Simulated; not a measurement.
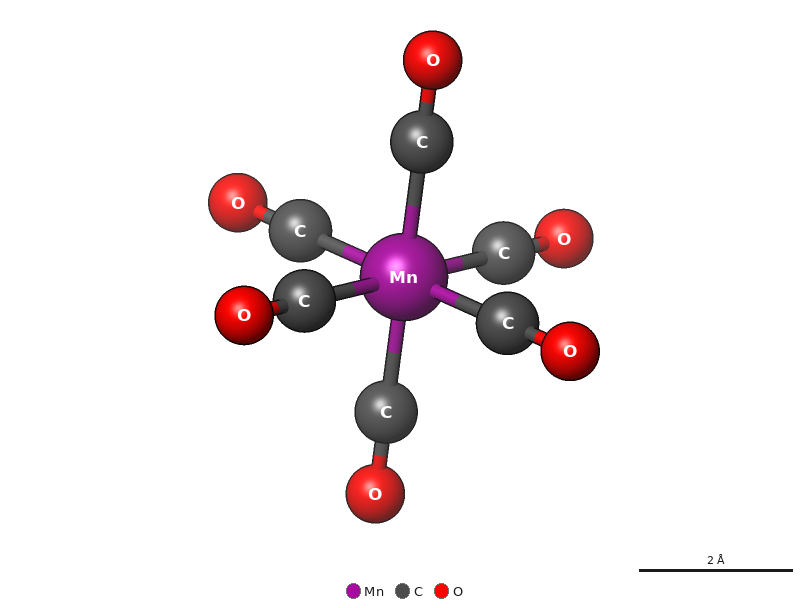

The species has charge +1 and is a spin singlet. Geometry: a fixed input geometry, not necessarily a minimum. Basis: def2-SVP on C, O; pcseg-2 on Mn. Computed at fixed atoms with the program. R, U and RO name restricted, unrestricted and restricted open-shell orbitals; core potentials come with def2 and Stuttgart sets past Kr, some runs use density fitting (about 1 meV), and each entry rests on the lowest determinant that the runs found.

```xyz
13
charge 1, multiplicity 1
Mn    0.0000    0.0000    0.0000
C     0.0000    0.0000    1.9000
O     0.0000    0.0000    3.0500
C     0.0000    0.0000   -1.9000
O     0.0000    0.0000   -3.0500
C     1.9000    0.0000    0.0000
O     3.0500    0.0000    0.0000
C    -1.9000    0.0000    0.0000
O    -3.0500    0.0000    0.0000
C     0.0000    1.9000    0.0000
O     0.0000    3.0500    0.0000
C     0.0000   -1.9000    0.0000
O     0.0000   -3.0500    0.0000
```

Give total energies (hartree) for R-PBE0; RHF; U-PBE0; U-ωB97X; UHF.

```
 method  energy (Eh)
    RHF   -1825.3110
    UHF   -1825.3110
 R-PBE0   -1829.3567
 U-PBE0   -1829.3567
U-ωB97X   -1830.1512
```
